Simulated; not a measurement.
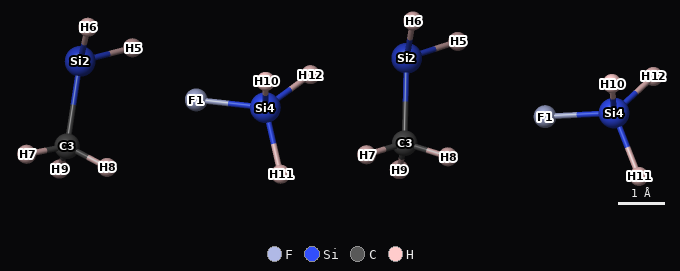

Two geometries of CH8FSi2 (multiplicity 2), drawn at one scale. One is the start of a relaxation, the other its converged end. The picture is a ball-and-stick view, seen from a free direction.

Level of theory: UKS PBE/6-31G*. Settings: collinear spin; force threshold 0.03 eV/Å; at most 50 steps.

Which one is relaxed?

Answer. The right one is the relaxed one. The run was meant to prepare an end point of a later path (reaction) calculation, from a guessed geometry; whether the relaxed structure still is that end point isn't judged here. The largest moves after the best rigid fit, 0.44 Å, are those of F1 and H11. Largest moves by element: H 0.44 Å, F 0.44 Å, Si 0.34 Å, C 0.09 Å. Some distances before and after: F1–Si4 1.657 → 1.631 Å. The energy falls by 1.43 kcal/mol in 6 geometry steps. The largest force component goes from 0.83 to 0.019 eV/Å.

Limits of the set-up: the start holds two separate molecules, 2.5 Å apart at their closest, whose relative position is a soft coordinate and is computed without a dispersion correction.

Cost: the PBE/6-31G* relaxation behind this (12 atoms in its input) took 20 s on 2 threads of Arm Neoverse V1, with a peak memory of 0.16 GiB. Launch command: `dft run input.yaml --threads 2 --pin off --max-ram 3072MiB --backend cpu --events-out ev --progress --plain --runs-dir out`. The host was shared with other jobs. The program was a development build.
